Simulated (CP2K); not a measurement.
Consider ethyl trifluoroacetate at its PBE geometry (Å).

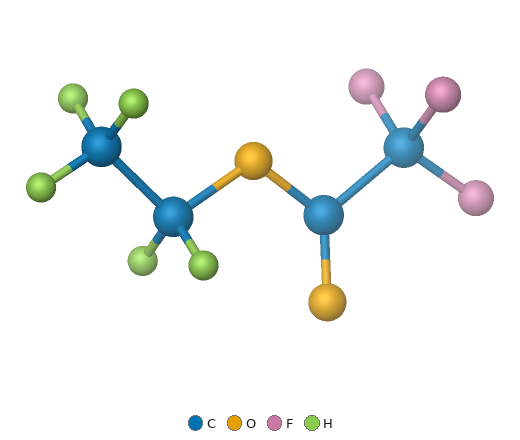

The molecule (carbon blue, oxygen orange, fluorine pink, hydrogen green).

```xyz
14

C    -2.3129    0.3672    0.1838
C    -1.1511   -0.4756   -0.2893
O     0.0971    0.2051    0.1044
C     1.2209   -0.4528   -0.2476
O     1.3071   -1.5096   -0.8407
C     2.4578    0.3641    0.2364
F     2.4483    1.6140   -0.3219
F     3.6174   -0.2421   -0.1015
F     2.4462    0.4853    1.5962
H    -3.2512   -0.1247   -0.1082
H    -2.3102    0.4765    1.2755
H    -2.2948    1.3653   -0.2710
H    -1.1332   -0.5973   -1.3804
H    -1.1415   -1.4754    0.1644
```

Method: CP2K XAS_TDP, all-electron GAPW, PBEh(45%), aug-cc-pVDZ, TDA, GW2X-corrected core level, no relativity.

Where do the F K-edge lines lie, and how strong are they?

Leading lines: F7 689.74 eV. The leading line of an atom is its first one with 35 % of the strongest within 2.5 eV of its lowest line over the strength cut. Core ionisation energies at this level: F7 693.75 eV.

The first six lines of each atom computed with a strength over 0.0015:

```tsv
atom	energy (eV)	states	strength, one atom	above the computed threshold
F7 (bonded to C), 2 alike	689.74	1	0.0236	
	691.88	1	0.0155	
	692.24	1	0.0063	
	692.91	1	0.0022	
	693.14	1	0.0056	
	693.27	1	0.0016
```

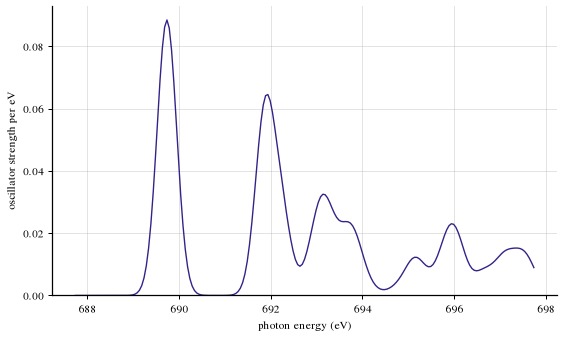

All atoms added, broadened by 0.5 eV.

Lines are vertical, at one geometry, with no vibrational structure. GW2X ionisation energies and lines can be off by 1 to 2 eV either way, and a good line position may hide errors that cancel. Atoms with the same bonds but other surroundings in this conformer are left out. These values hold no scalar relativity, about 0.7 eV for F 1s. Rydberg lines, and the discretised continuum above threshold, depend on the basis and the box.

Cost of the run (CP2K, core-level spectrum, PBEh(45%), all-electron, C4H5F3O2, 14 atoms, basis aug-cc-pVDZ): 51 s of wall time on 2 threads of Arm Neoverse V1, shared host.

[Banner, clock and machine lines of the logs are left out without a mark of their own.]

[Logs are printed without paths, hosts, clocks, repeated set-up lines and the standing remarks that a program may print on its own settings, such as how far it seeks lower states.]

[Hosts, paths, dates, database ids (printed as entryN), source tags and the programs' standing remarks are cut or masked in the printed files.]
